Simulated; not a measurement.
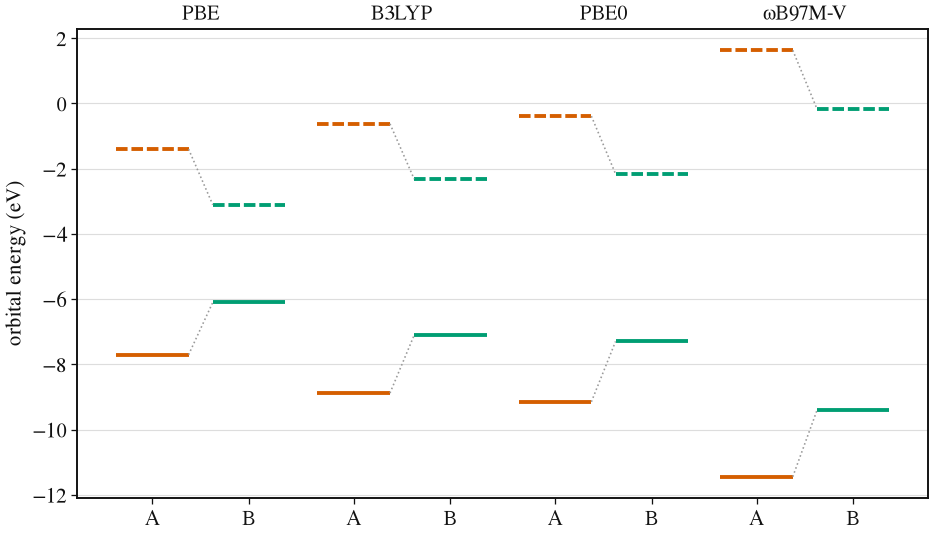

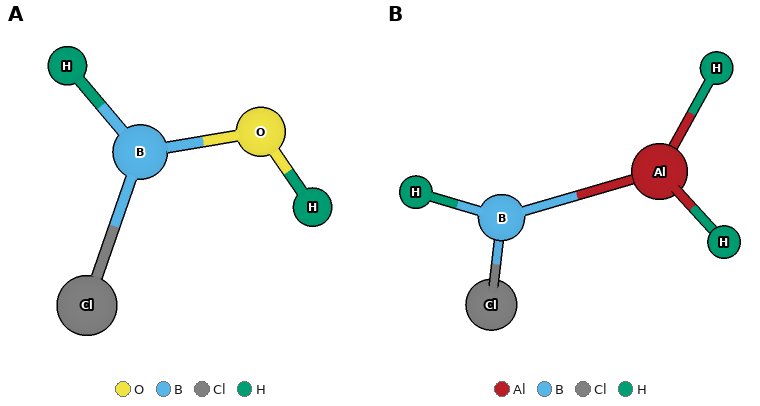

One change: A, BH₂OCl (SMILES OBCl), becomes B, AlBH₃Cl (SMILES [AlH2][BH]Cl). OH on B is replaced by AlH₂. HOMO (solid) and LUMO (dashed) computed in def2-TZVPP at PBE0-D4/def2-TZVP geometries, both minima by their frequencies, gas phase. Empty levels above zero depend strongly on the basis.

What does the change do to HOMO and LUMO?

PBE: the HOMO rises by 1.61 eV, the LUMO falls by 1.70 eV, and the separation goes from 6.31 to 3.00 eV. B3LYP: the HOMO rises by 1.77 eV, the LUMO falls by 1.69 eV, and the separation goes from 8.26 to 4.79 eV. PBE0: the HOMO rises by 1.85 eV, the LUMO falls by 1.77 eV, and the separation goes from 8.76 to 5.14 eV. ωB97M-V: the HOMO rises by 2.03 eV, the LUMO falls by 1.80 eV, and the separation goes from 13.08 to 9.25 eV.

Do the functionals agree on the effect?

They agree on the direction for both levels; the HOMO shift lies between 1.61 and 2.03 eV and the LUMO shift between −1.80 and −1.69 eV, while the separations themselves differ by up to 6.8 eV between functionals.
